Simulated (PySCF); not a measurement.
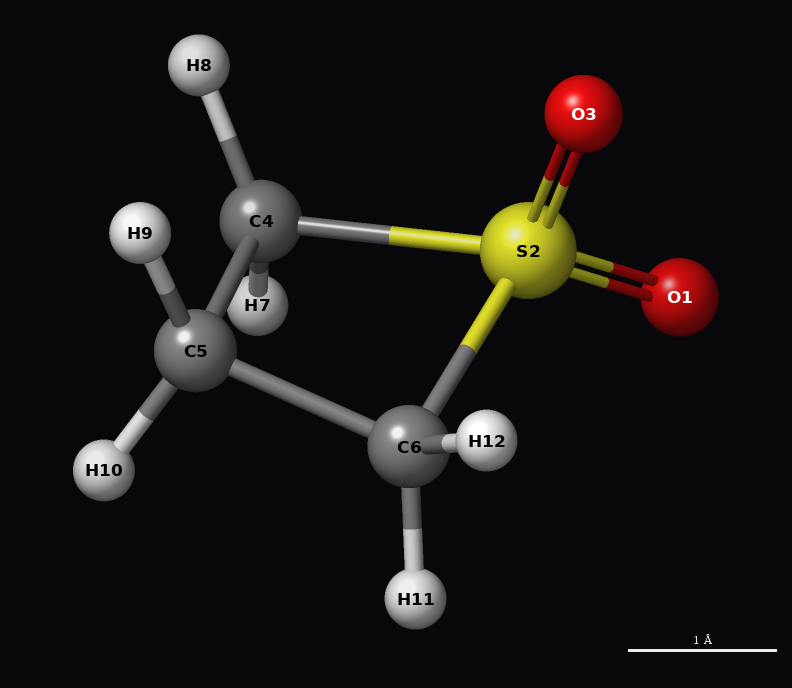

The atoms are numbered. Geometry: a frame of a GFN2-xTB molecular-dynamics simulation, not a minimum.

Estimate the angles O1–S2–O3, O1–S2–C4, S2–C4–H7, S2–C4–H8, S2–C6–C5, S2–C6–H11, O3–S2–C6, C4–S2–C6, C4–C5–C6, C4–C5–H9, C4–C5–H10, C5–C6–H11.

| angle | degrees |
| --- | --- |
| O1–S2–O3 | 115.7 |
| O1–S2–C4 | 124.9 |
| S2–C4–H7 | 100.1 |
| S2–C4–H8 | 115.7 |
| S2–C6–C5 | 92.3 |
| S2–C6–H11 | 126.1 |
| O3–S2–C6 | 98.8 |
| C4–S2–C6 | 77.7 |
| C4–C5–C6 | 93.8 |
| C4–C5–H9 | 99.1 |
| C4–C5–H10 | 111.0 |
| C5–C6–H11 | 114.5 |

Cost: the PBE0/pcSseg-1 NMR shielding run behind this (12 atoms in its input) took 35 s on one thread (processor not recorded).
